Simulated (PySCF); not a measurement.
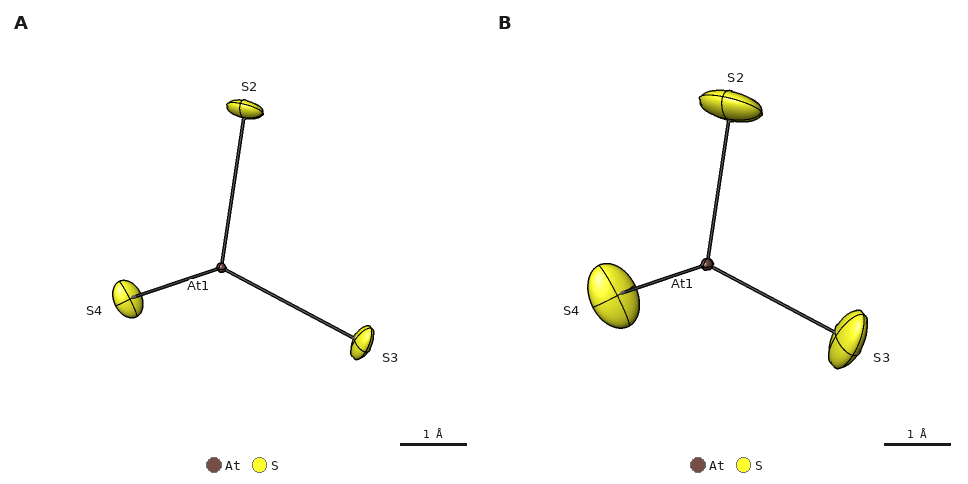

Displacement ellipsoids at the 50 % level, scaled by 2, from the internal vibrations of the free molecule (harmonic, no overall translation or rotation; no half-axis is drawn under 0.075 Å). Charge −1, singlet. Vibrations computed with RKS-based PBE0, At def2-SVPD with ECP60, S def2-SVPD; scalar-relativistic core potentials; density fitting (PySCF 2.14.0). One panel is for 298 K, the other for 900 K.

**Which panel is for 900 K?**

B.

**How much does the mean-square displacement of S2 grow, and why?**

U_eq goes from 0.0054 to 0.0156 Å², a factor of 2.9. Modes below kT (626 cm⁻¹ at 900 K) grow about in proportion to T, and the lowest lies at 112 cm⁻¹; the mean-square amplitude of a mode is its zero-point value times coth(ħω/2kT), which comes close to 1 only above about 3kT.

Run time: the PySCF run behind this (4 atoms in its input) took 38 s of wall time on 2 threads of Arm Neoverse V2. The host was shared with other jobs.
